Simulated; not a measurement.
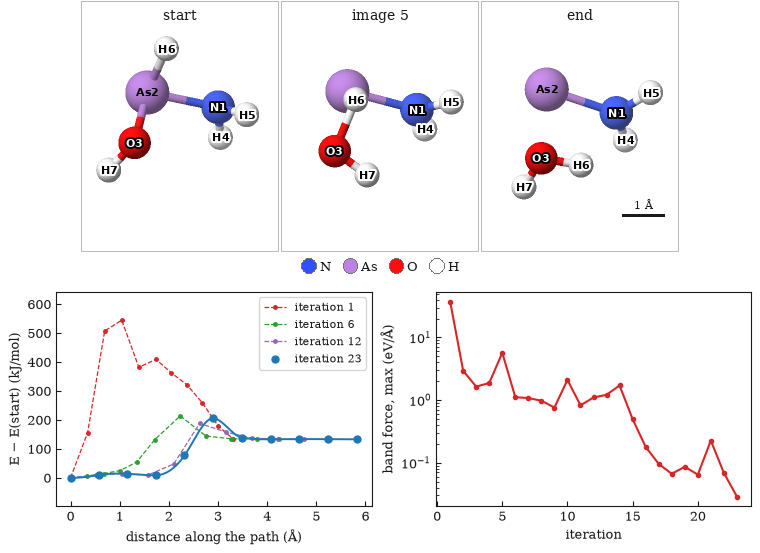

A nudged-elastic-band calculation for AsNH4O. Images are numbered from 0 (start) to 10 (end). The plot follows the band through its iterations. Style: ball-and-stick. Shown at a tilt.

Level of theory: RKS PBE0-D4/def2-SVP. Run with 9 movable images; climbing image; force threshold 0.03 eV/Å; iteration limit 60; starting path through a guess of the saddle point.

### How did the profile develop, and is the result final?

The run is converged, with reservations. The band converged in 23 iterations. The largest component of the band force went from 37 to 0.029 eV/Å. The climbing image converged on the top of the path. Its vibrational analysis gives one imaginary mode (1390i cm⁻¹), as a transition state must have. The first iteration put the highest image at 545.2 kJ/mol. The energy climbs by 205.7 kJ/mol to image 5 and then falls by 72.3 kJ/mol, so the end point sits at +133.4 kJ/mol.

The run took 4.3 min on 1 thread of AMD EPYC 9R45 96-Core Processor (Zen 5), with other jobs on the host, peak memory 0.26 GiB.
